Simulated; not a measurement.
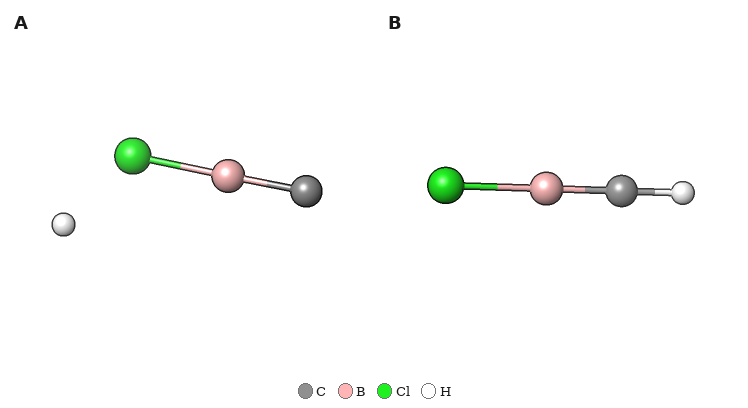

2 stationary structures of one formula. The species has charge −1 and is a spin singlet. Geometries: PBE0-D4/def2-TZVPD. Electronic energies: RHF-CCSD(T) (frozen core)/def2-TZVPPD, without zero-point energy. No frequency run is at hand to confirm each as a minimum.

Question: Which structure is the most stable?

Answer: B is lowest (C∞v); A lies 532.0 kJ/mol above it.

Give E(B) − E(A) in kJ/mol at these levels too: PBE0-D4/def2-TZVPD; r2SCAN-D4/def2-TZVPPD; ωB97M-V/def2-TZVPPD; B3LYP-D4/def2-TZVPPD; PBE-D4/def2-TZVPPD; RHF-CCSD(T) (frozen core)/def2-TZVPPD; PBE0-D4/def2-TZVPPD.

```json
{"level": "PBE0-D4/def2-TZVPD", "E(B) − E(A) (kJ/mol)": "−560.2"}
{"level": "r2SCAN-D4/def2-TZVPPD", "E(B) − E(A) (kJ/mol)": "−534.9"}
{"level": "ωB97M-V/def2-TZVPPD", "E(B) − E(A) (kJ/mol)": "−597.7"}
{"level": "B3LYP-D4/def2-TZVPPD", "E(B) − E(A) (kJ/mol)": "−542.9"}
{"level": "PBE-D4/def2-TZVPPD", "E(B) − E(A) (kJ/mol)": "−505.7"}
{"level": "RHF-CCSD(T) (frozen core)/def2-TZVPPD", "E(B) − E(A) (kJ/mol)": "−532.0"}
{"level": "PBE0-D4/def2-TZVPPD", "E(B) − E(A) (kJ/mol)": "−560.4"}
```

Cost: 14 timed runs behind this (inputs of 4 atoms) took 1.2 to 24 s of wall time each (median 3.5 s), on 2 threads of Arm Neoverse V1. Among them: PBE0-D4/def2-TZVPPD (2 runs), 1.4 to 2 s each; PBE0-D4/def2-TZVPD, 24 s. Each time covers all that its run computed. The hosts were shared, and the program was a development build.
